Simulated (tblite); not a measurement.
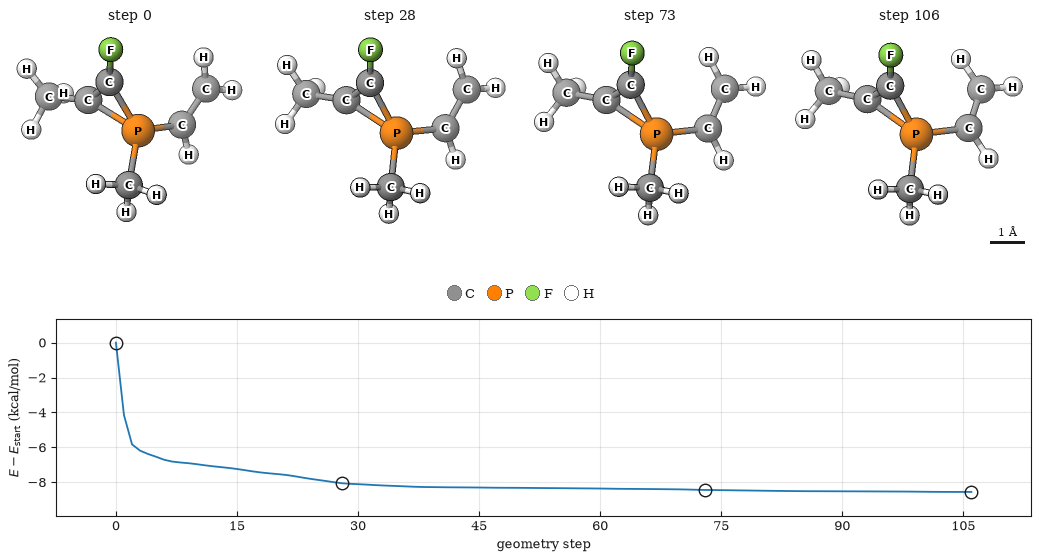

Frames of a relaxation of C6H9FP (charge +1), marked on the history of the run. Style: ball-and-stick. Shown from a free direction.

Level of theory: GFN2-xTB geometry optimisation, gas phase (tblite 0.8.0). 

Describe the path.

Answer. The largest move after the best rigid fit is that of an H atom, 0.98 Å. Largest moves by element: H 0.98 Å, C 0.29 Å, F 0.18 Å, P 0.16 Å. Some distances before and after: C–F 1.372 → 1.302 Å, C–P 1.784 → 1.824 Å, C–C 1.499 → 1.462 Å, C–H 1.124 → 1.090 Å. Bond angles that change, for instance: C–P–C 113.1° → 121.3°, C–C–F 148.8° → 142.9°, C–C–H 117.6° → 123.1°. Among other motions, torsion angles change about C–P by about 40°. The energy falls by 8.55 kcal/mol in 106 geometry steps. From step 0 to 28: an H atom moves most (0.33 Å), energy −8.05 kcal/mol. From step 28 to 73: an H atom moves most (0.38 Å), energy −0.38 kcal/mol. From step 73 to 106: an H atom moves most (0.38 Å), energy −0.11 kcal/mol.

The GFN2-xTB geometry optimisation behind this (17 atoms in its input) took 0.59 s on one thread of Arm Neoverse V2, with a peak memory of 0.18 GiB. The host was shared with other jobs.
